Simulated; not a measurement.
# A series of single points on Al2P2H

System: Al2P2H (slab, 10 atoms in the cell).
Method: DFT PBE+D3(BJ), scalar-relativistic, plane waves, PAW, PAW set soft_1, no spin polarisation.

The 7 runs differ only in the geometry, by a shift of atoms along one path in a fixed cell. The shift s is measured from run 4: H9 moves along the Cartesian direction (0.00, 0.00, 1.00), and H10 with it in fixed proportion.

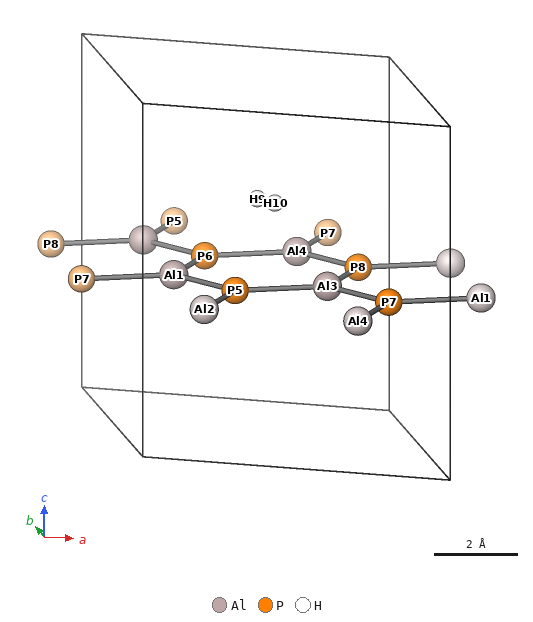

Figure 1. The structure of run 4 (ball-and-stick view of the cell of the calculation, with the vacuum cut short, seen slightly off an axis; neighbours outside the cell are drawn fainter; atoms are numbered from 1 in the order of the input).

**Input of run 4**
```yaml
crystal:
  lattice:
    - [7.8526127485, -1.0e-10, 0.0]
    - [-3.9263063742, 6.8005621263, 0.0]
    - [0.0, 0.0, 18.0087552353]
  atoms:
    - { symbol: Al, position: [0.1666666667, 0.3333333333, 0.2226003509] }
    - { symbol: Al, position: [0.1666666667, 0.8333333333, 0.2226003509] }
    - { symbol: Al, position: [0.6666666667, 0.3333333333, 0.2226003509] }
    - { symbol: Al, position: [0.6666666667, 0.8333333333, 0.2226003509] }
    - { symbol: P, position: [0.3333333333, 0.1666666667, 0.2221141854] }
    - { symbol: P, position: [0.3333333333, 0.6666666667, 0.2221141854] }
    - { symbol: P, position: [0.8333333333, 0.1666666667, 0.2221141854] }
    - { symbol: P, position: [0.8333333333, 0.6666666667, 0.2221141854] }
    - { symbol: H, position: [0.4761049165, 0.5238950835, 0.3186647361] }
    - { symbol: H, position: [0.5238950835, 0.4761049165, 0.3186647361] }
basis:
  ecutwfc: 420
kpoints:
  mp_grid: { grid: [6, 6, 1] }
hamiltonian:
  xc: pbe
  pseudopotentials: { kind: paw, paw: { folder: soft_1 } }
  dispersion: d3bj
scf:
  occupations: { method: gaussian, width: 0.05 }
output:
  forces: true
  eigenvalues: true
efield:
  axis: 3
  dipole_correction: true
  ramp_width: 0.04
```

Command:
```bash
dft run input.yaml --threads 1 --pin off --max-ram 3072MiB --backend cpu --events-out ev --progress --plain --runs-dir out
```

Run 6 differs from it as follows:
```diff
-    - { symbol: H, position: [0.4761049165, 0.5238950835, 0.3186647361] }
-    - { symbol: H, position: [0.5238950835, 0.4761049165, 0.3186647361] }
+    - { symbol: H, position: [0.4761049165, 0.5238950835, 0.3669745715] }
+    - { symbol: H, position: [0.5238950835, 0.4761049165, 0.3669745715] }
```

**Results, with one run withheld**

```csv
run,shift s of H9 (Å),"free energy per atom, from the lowest run given (meV)",gap on the mesh (eV),force along the path (eV/Å)
1,−1.2800,179.86,2.30,0.886
2,−0.6400,105.31,2.34,1.254
3,−0.3200,67.65,2.35,1.070
4,0.0000,38.06,2.35,0.771
5,0.3200,18.24,2.36,0.476
6,0.8700,?,?,?
7,1.8700,0.00,2.35,−0.024
```

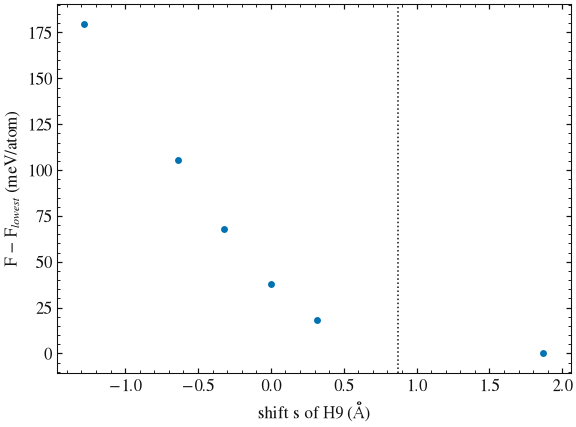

Figure 2. Free energy per atom of the runs given; the dotted line marks run 6.

What should run 6 give?

A cubic polynomial in the coordinate, fitted to the 6 runs given, misses them by at most 2.48 meV per atom. With x = s + 0.0083, it reads F = 40.9 − 83.44 x + 25.551 x² + 3.8862 x³ (meV per atom). At run 6 it gives −10.04 meV per atom, and the run itself gives 2.52. The slope of the fit gives a force −dF/ds of 0.296 eV/Å along the path (summed over the atoms that move), and the printed forces give 0.136 eV/Å. The fit has its minimum at s = 1.2584 Å. So low a polynomial doesn't follow these energies more closely. The gap on the mesh lies between 2.30 eV (run 1) and 2.36 eV (run 5); run 6 has 2.35 eV. These are gaps of this functional on this mesh, which can miss the band edges; they aren't the measured gap.

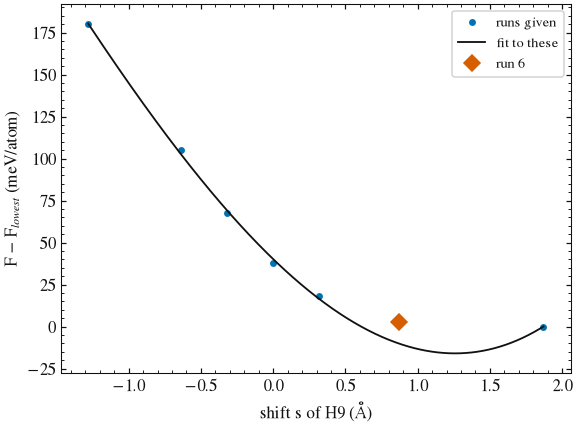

Figure 3. The fit and the withheld run.

**Output, shortened to warnings, some set-up lines, iterations and results (run 6)**
```
Basis set: ecut = 420 eV, 18739 PW (Γ), exchange–correlation on 108×108×250 points (8 copies of the dense FFT grid, shifted against one another)
Symmetry: 2 space group operations
k-points: 13 of 36 (time reversal used)
[...]
SCF iter   1: F=—  HF=-5209.639287 eV  |F-HF|=—  |Δ(HF+E_count)|=         —  Δρ=2.84e-2  dr2=1.09e1  ethr=3.10e-3  p=0.000 e·Å  D=9.56e-7 V/Å  ΔV_dip=-0.00 eV  …
SCF iter   2: F=—  HF=-5206.420726 eV  |F-HF|=—  |Δ(HF+E_count)|=    3.22e0  Δρ=1.12e-2  dr2=9.97e-1  ethr=3.10e-3  p=-0.005 e·Å  D=-8.67e-4 V/Å  ΔV_dip=0.02 eV  …
SCF iter   3: F=—  HF=-5206.151050 eV  |F-HF|=—  |Δ(HF+E_count)|=   2.70e-1  Δρ=3.20e-3  dr2=1.03e-1  ethr=2.93e-3  p=0.002 e·Å  D=4.06e-4 V/Å  ΔV_dip=-0.01 eV  …
SCF iter   4: F=—  HF=-5206.140797 eV  |F-HF|=—  |Δ(HF+E_count)|=   1.03e-2  Δρ=5.60e-4  dr2=2.42e-3  ethr=3.04e-4  p=0.017 e·Å  D=3.29e-3 V/Å  ΔV_dip=-0.06 eV  …
SCF iter   5: F=—  HF=-5206.141887 eV  |F-HF|=—  |Δ(HF+E_count)|=   1.09e-3  Δρ=1.26e-4  dr2=8.52e-4  ethr=7.12e-6  p=0.008 e·Å  D=1.52e-3 V/Å  ΔV_dip=-0.03 eV  …
SCF iter   6: F=—  HF=-5206.141701 eV  |F-HF|=—  |Δ(HF+E_count)|=   1.87e-4  Δρ=4.23e-5  dr2=4.77e-5  ethr=2.51e-6  p=0.019 e·Å  D=3.53e-3 V/Å  ΔV_dip=-0.06 eV  …
SCF iter   7: F=—  HF=-5206.141520 eV  |F-HF|=—  |Δ(HF+E_count)|=   1.80e-4  Δρ=1.21e-5  dr2=1.40e-6  ethr=1.40e-7  p=0.017 e·Å  D=3.19e-3 V/Å  ΔV_dip=-0.06 eV  …
SCF iter   8: F=—  HF=-5206.141522 eV  |F-HF|=—  |Δ(HF+E_count)|=   1.99e-6  Δρ=2.77e-6  dr2=1.31e-7  ethr=2.94e-10  p=0.017 e·Å  D=3.18e-3 V/Å  ΔV_dip=-0.06 eV  …
SCF iter   9: F=-5206.141522 eV  HF=-5206.141522 eV  |F-HF|=7.06e-9  |Δ(HF+E_count)|=  2.02e-10  Δρ=8.48e-7  dr2=1.35e-8  ethr=2.94e-10  p=0.017 e·Å  D=3.17e-3 V/Å  …
SCF 1 converged in 9 iterations: F = -5206.141522 eV  dr2 = 1.35e-8
SCF converged after 9 iterations
Free energy (F): -5206.141522 eV
Harris-Foulkes:  -5206.141522 eV  (|F-HF|=7.06e-9)
Internal energy: -5206.141522 eV  (E = F + TS)
E sigma→0 (E₀):  -5206.141522 eV
Fermi energy:    -2.363095 eV
Dipole field:    D = 0.003176 V/Å  (p = 0.016877 e·Å, saw-weighted, corrected)
Work function:   Φ+ = 4.1537 eV   Φ− = 4.2108 eV
Levels:          The Fermi level and band energies are counted from a zero that moves with the ramp; work functions are not
--- Per-component energies (eV) ---
  E_band       = -265.306681
  E_kinetic    = 389.165437
  E_local      = -4619.664547  (includes V_loc(G=0)·N_el)
  E_nonlocal   = 172.822803
  E_hartree    = 2108.535283
  E_xc         = -456.158662
  E_vxc        = -377.575413  (∫ρ·V_xc dr)
  E_paw        = -4112.652667  (= ΣΔE_a)
  E_vpaw       = -47.248010  (= ΣTr[D̂ρ^β])
  E_aug_tail   = -0.002569  (compensation charges beyond the density's cutoff)
  E_efield     = 0.000027  (sawtooth field / dipole correction)
  E_vefield    = 0.123982  (∫n·V_field dr)
  E_ewald      = 1312.897832
  E_disp       = -1.084458  (pairwise vdW)
  E_smearing   = -0.000000  (= −TS)
  E_closure    = -0.000000  (closes the sum)
  Σ components = -5206.141522   (vs F -5206.141522, Δ=0.00e0)
--- Forces (eV/Å), atoms counted from 1 ---
  atom   1  Al     0.00371611    -0.00976560    -0.01570616
  atom   2  Al    -0.01226984     0.00708399    -0.02482231
  atom   3  Al     0.00129425    -0.00074723    -0.03593291
  atom   4  Al     0.01031531     0.00166456    -0.01570616
  atom   5  P      0.00674885    -0.02664482    -0.02262091
  atom   6  P     -0.01159249     0.00669293    -0.00852121
  atom   7  P     -0.00097896     0.00056520     0.00947263
  atom   8  P      0.02644952     0.00747773    -0.02262091
  atom   9  H     -4.21584605     2.43401985     0.06505646
  atom  10  H      4.19216757    -2.42034908     0.07131589
  max |Σ_I F_I| component: 8.56e-5 eV/Å
```

Cost: 7 timed runs behind this (PBE+D3(BJ) single point; inputs of 10 atoms) took 20 to 26 s of wall time each (median 22 s), on one thread of Intel Xeon 6975P-C (Granite Rapids). The hosts were shared with other jobs. The program was a development build.
